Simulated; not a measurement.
# Pair distribution of amorphous Al₂O₃

Amorphous Al₂O₃ at 3.05 g/cm³. 75 atoms were held at 4000 K as a melt, then quenched to 300 K at 800 K/ps, with the pair potential of Pedone and co-workers (2006). After that cell and atoms were relaxed with PBE. g(r) compares the number of pairs at each distance with that of a uniform spread of atoms; distances are smeared by 0.05 Å.

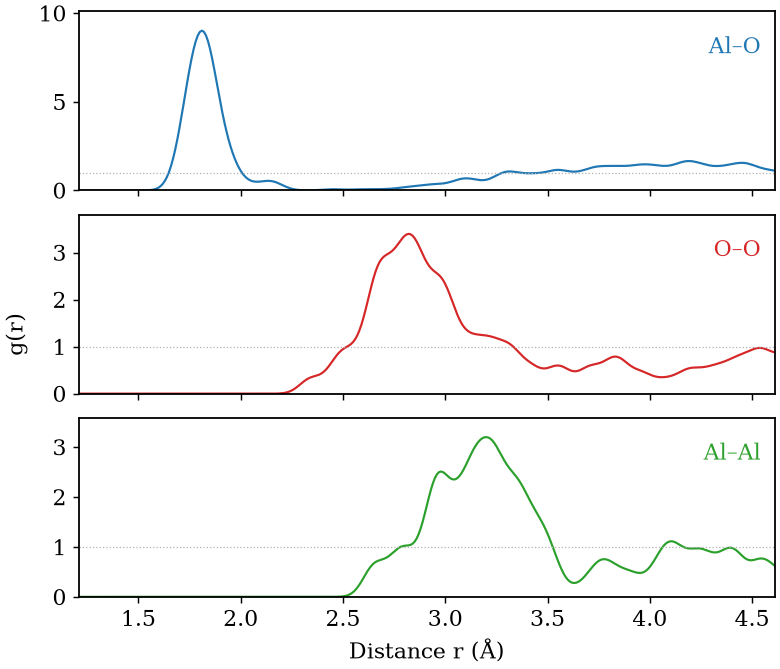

The Al–O bonds average 1.84 Å, with a spread of 0.10 Å. Any cutoff between 2.19 and 2.44 Å counts the same neighbours: 4.47 for each Al atom on average. The curves end at 4.6 Å, half the width of the periodic box.

Values given without a source come from calculations.

Run time: 3 min on 8 threads of Intel Xeon at 2.10GHz (Emerald Rapids), shared host (cell relaxation, PBE, Al2O3, 75 atoms, k-mesh 1×1×1, cutoff 420 eV).
